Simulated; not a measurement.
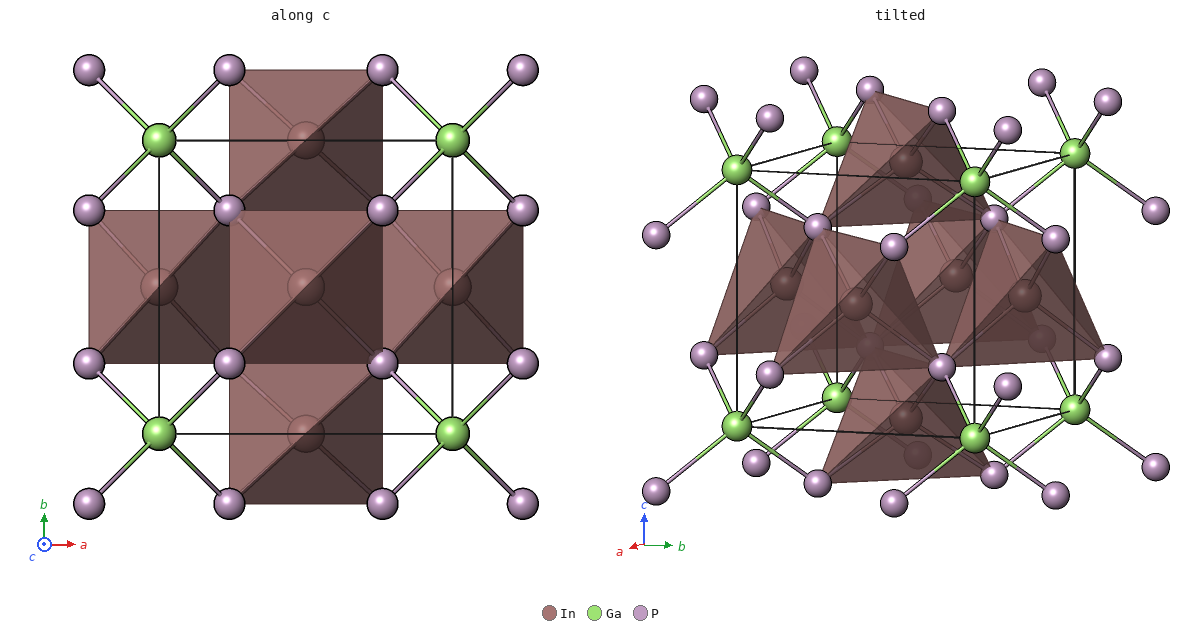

Crystal structure, polyhedral style, seen along the c axis and slightly off an axis. Thin lines show the conventional unit cell, with boundary atoms drawn in all their periodic places. Some atoms of the next cells are drawn as well.

In$_{3}$GaP$_{4}$, space group P-43m (No. 215), a = 5.85 Å, b = 5.85 Å, c = 5.85 Å, α = 90.00°, β = 90.00°, γ = 90.00°.

Computed with DFT r2SCAN, scalar-relativistic, plane waves, PAW. Settings: an energy cutoff of 500 eV, a 6×6×6 k-point mesh, Gaussian smearing of 0.02 eV, no spin polarisation.

Is it conducting or gapped at this level?

A semiconductor at this level, with a gap of 1.05 eV, direct.

The model was built from a structure type filled with these elements by a generator (whether the compound takes this form wasn't checked). Earlier steps of the study may have refined or changed the cell and positions. It went into a calculation with the program.

Timing: the run behind this (8 atoms in its input, 3 SCF iterations) needed 21 s on 4 threads of Arm Neoverse V2, with a peak memory of 0.89 GiB. The host was shared with other jobs. The program was a development build.
